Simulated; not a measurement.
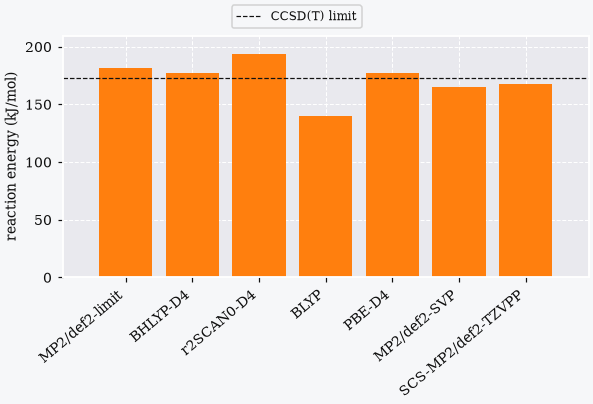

Electronic reaction energy of CH₇AlOSi (CO[SiH2][AlH2]) → AlH₃ ([AlH3]) + CH₄OSi (CO[SiH]) [singlet] (SMILES in brackets) at several levels (functionals in def2-TZVPP unless a basis is named), isolated molecules at PBE0-D4 triple-zeta geometries, minima by their frequencies, no zero-point or thermal terms. The line is frozen-core CCSD(T) at the basis limit (MP2 extrapolated from triple and quadruple zeta, plus CCSD(T) less MP2 in a smaller set). No dispersion term is added to BLYP. The distance of MP2/def2-SVP and SCS-MP2/def2-TZVPP to the limit includes basis error. The limit lies 5.7 kJ/mol from CCSD(T)/def2-TZVPP, so the line itself is uncertain by a part of that.

What do zero-point energy and temperature add?

Zero-point change −12.2 kJ/mol; at 298.15 K and 1 bar the CCSD(T) limit plus thermal terms gives an enthalpy of reaction of 162.6 and a free energy of 126.0 kJ/mol (harmonic PBE0-D4 modes, ideal gas).

What range do the values span, the line included?

From 139.6 kJ/mol (BLYP) to 194.1 kJ/mol (r2SCAN0-D4).

Caveats: one conformer of each flexible molecule.
